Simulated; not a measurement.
# W2Cl: what a guessed cell relaxes into

Aim: relax a trial structure of W2Cl and see where it ends.

Computed with an electronic-structure code (DFT PBE, scalar-relativistic, plane waves, PAW, unless a step's input says otherwise).

1 further run of the same task is left out (set aside as unsound or not needed).

### 1 The structure to begin with

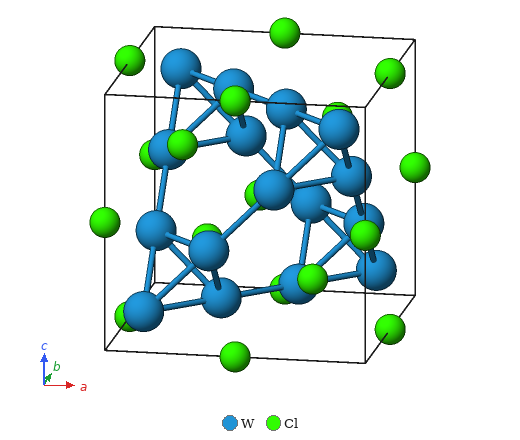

Start, viewed slightly off an axis; tungsten blue, chlorine green. The cell drawn here is the conventional one.

Structure file:

```cif
data_structure
_symmetry_space_group_name_H-M 'Fd-3m:1'
_symmetry_Int_Tables_number 227
_cell_length_a 8.2914
_cell_length_b 8.2914
_cell_length_c 8.2914
_cell_angle_alpha 90.000
_cell_angle_beta 90.000
_cell_angle_gamma 90.000
_cell_volume 570.01
loop_
_atom_site_label
_atom_site_type_symbol
_atom_site_symmetry_multiplicity
_atom_site_Wyckoff_symbol
_atom_site_fract_x
_atom_site_fract_y
_atom_site_fract_z
_atom_site_occupancy
W1 W 16 d 0.12500 0.62500 0.12500 1
Cl1 Cl 8 a 0.25000 0.25000 0.25000 1
```

A structure generator made this guess: random cell by space group and Wyckoff sites (Fd-3m, No. 227). Its size is a rough estimate.

### 2 The guess as it stands, on a coarse mesh

input.yaml

```yaml
crystal:
  lattice:
    - [0.0, 4.14569761, 4.14569761]
    - [4.14569761, 0.0, 4.14569761]
    - [4.14569761, 4.14569761, 0.0]
  atoms:
    - { symbol: W, position: [0.125, 0.125, 0.125] }
    - { symbol: W, position: [0.125, 0.125, 0.625] }
    - { symbol: W, position: [0.125, 0.625, 0.125] }
    - { symbol: W, position: [0.625, 0.125, 0.125] }
    - { symbol: Cl, position: [0.75, 0.75, 0.75] }
    - { symbol: Cl, position: [0.5, 0.5, 0.5] }
basis:
  ecutwfc: 420
kpoints:
  mp_grid: { grid: [4, 4, 4] }
hamiltonian:
  xc: pbe
scf:
  occupations: { method: gaussian, width: 0.1 }
  lower_state_search: "off"
output:
  forces: true
  stress: true
  eigenvalues: true
```

On the command line:

```bash
$ dft run input.yaml --threads 1 --pin off --max-ram 2560MiB --backend cpu --events-out ev --progress --plain --runs-dir out
```

What it wrote, shortened:

```text
[...]
SCF converged after 7 iterations
Free energy (F): -43686.293128 eV
[...]
E sigma→0 (E₀):  -43686.254319 eV
Entropy (-TS):   -0.077617 eV (-12.936 meV/atom)
Fermi energy:    10.644821 eV
[...]
--- Forces (eV/Å), atoms counted from 1 ---
  atom   1  W      0.00000000    -0.00000000    -0.00000000
  atom   2  W      0.00000000    -0.00000000    -0.00000000
  atom   3  W      0.00000000     0.00000000    -0.00000000
  atom   4  W      0.00000000    -0.00000000     0.00000000
  atom   5  Cl     0.00000000    -0.00000000    -0.00000000
  atom   6  Cl    -0.00000000     0.00000000     0.00000000
[...]
--- Stress (GPa, compression-positive) ---
      -19.550745      -0.000000       0.000000
       -0.000000     -19.550745      -0.000000
        0.000000       0.000000     -19.550745
  P = ⅓ Tr σ = -19.5507 GPa (-195.507 kbar)
--- Band table (eV; the first three rows and the last of 8) ---
[...]
```

Run time: 2.3 s. Hardware: 1 thread of Intel Xeon Platinum 8375C at 2.90GHz (Ice Lake), shared host; peak memory 0.45 GiB.

The probe gives pressure -19.6 GPa, largest force 0.00 eV/Å, gap on this mesh none (metal). A cheap, loose relaxation comes first.

[end of part 1 of 3]
